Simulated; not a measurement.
# KTaSe3 (model cell, started as cubic perovskite with Ta in the octahedra), mode at q = (0, -0.5, -0.5) of 20.1i cm⁻¹, pattern of space group no. 129: energy from the parent against largest atomic shift, fitted and tested on a withheld row

System: KTaSe3 (model cell, started as cubic perovskite with Ta in the octahedra), mode at q = (0, -0.5, -0.5) of 20.1i cm⁻¹, pattern of space group no. 129, 2 K, 2 Ta and 6 Se in the cell. Cell as run: a = 4.998, b = 7.068, c = 7.068 Å, angles 90.0, 90.0, 90.0°, 10 atoms. From the study “KTaSe3 (model cell, started as cubic perovskite with Ta in the octahedra): a soft mode frozen in”.

Method: DFT LDA, scalar-relativistic, plane waves, PAW. Settings shared by all rows: cutoff 420 eV, Methfessel-Paxton occupations, smearing width 0.15 eV. How so shallow a well moves with the k mesh was not tested. Each path keeps the symmetry of its pattern, so a lower phase may lie along a pattern not tried. Spin-orbit coupling is left out, which can matter for the heavy elements here. The starting cell was built on a prototype and not taken from a measurement, so the phase need not exist.

Results; the value marked ? is withheld:

| largest atomic shift (Å) | energy from the parent (meV/atom) |
| --- | --- |
| 0 | 0.000 |
| 0.04 | -0.023 |
| 0.08 | ? |
| 0.14 | -0.026 |
| 0.22 | 0.975 |
| 0.32 | 6.524 |

**Question.** What energy from the parent should the row at largest atomic shift = 0.08 Å hold? Fit a suitable law to the other rows.

**Law.** Measured from the parent, where it is zero, the energy is expanded in even powers of the amplitude, as for a mode whose two signs are alike. In symbols, E = c2 u² + c4 u⁴ + c6 u⁶, with energy from the parent in meV/atom.

**Fit.** Least squares on 4 rows gives c2 = -15.2442, c4 = 695.448 and c6 = 738.26.

| largest atomic shift (Å) | computed | fit | computed − fit |
| --- | --- | --- | --- |
| 0.04 | -0.023 | -0.0226 | -0.0004 |
| 0.14 | -0.026 | -0.0261 | 0.0001 |
| 0.22 | 0.975 | 0.9750 | 0.0000 |
| 0.32 | 6.524 | 6.5240 | 0.0000 |

The quadratic term is negative, so the parent is unstable along this mode; the fit's minimum lies at u = 0.104 Å, 0.0826 meV/atom down.

**Prediction.** At largest atomic shift = 0.08 Å the law predicts -0.0689 meV/atom. The computed value is -0.069 meV/atom, within one unit of its last digit of the prediction. The row lies between fitted rows, so this is an interpolation.

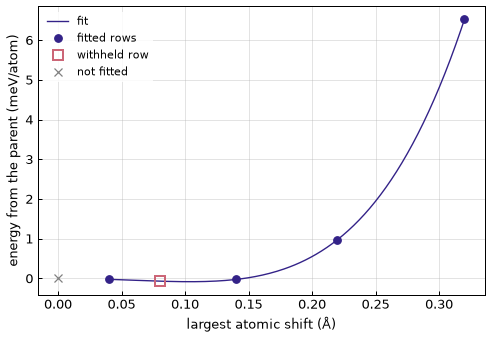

The rows, the fitted law and the withheld row.

Wall times in the study that this comes from, which may hold more runs than are used here (LDA, KTaSe3, cutoff 420 eV), all on 8 threads of Intel Xeon Platinum 8375C at 2.90GHz (Ice Lake), shared host:

| run | atoms | k-mesh | q-mesh | runs | wall time |
| --- | --- | --- | --- | --- | --- |
| SCF | 5 | 4×4×4 | – | 1 | 2.1 s |
| cell relaxation | 5 | 6×6×6 | – | 2 | 11 to 19 s each |
| SCF | 5 | 6×6×6 | – | 1 | 3.6 s |
| DFPT phonons | 5 | 6×6×6 | 2×2×2 | 1 | 4.4 min |
| SCF | 10 | 6×6×6 | – | 26 | 5.2 to 37 s each |
| cell relaxation | 10 | 6×6×6 | – | 3 | 65 s to 1.7 min each |
| DFPT phonons | 10 | 6×6×6 | – | 3 | 4.8 to 12 min each |
| SCF | 10 | 6×4×4 | – | 16 | 4.5 to 6.8 s each |
| cell relaxation | 10 | 6×4×4 | – | 1 | 39 s |
| DFPT phonons | 10 | 6×4×4 | – | 1 | 2.9 min |

[Hosts, paths, dates, database ids (printed as entryN), source tags and the programs' standing remarks are cut or masked in the printed files.]
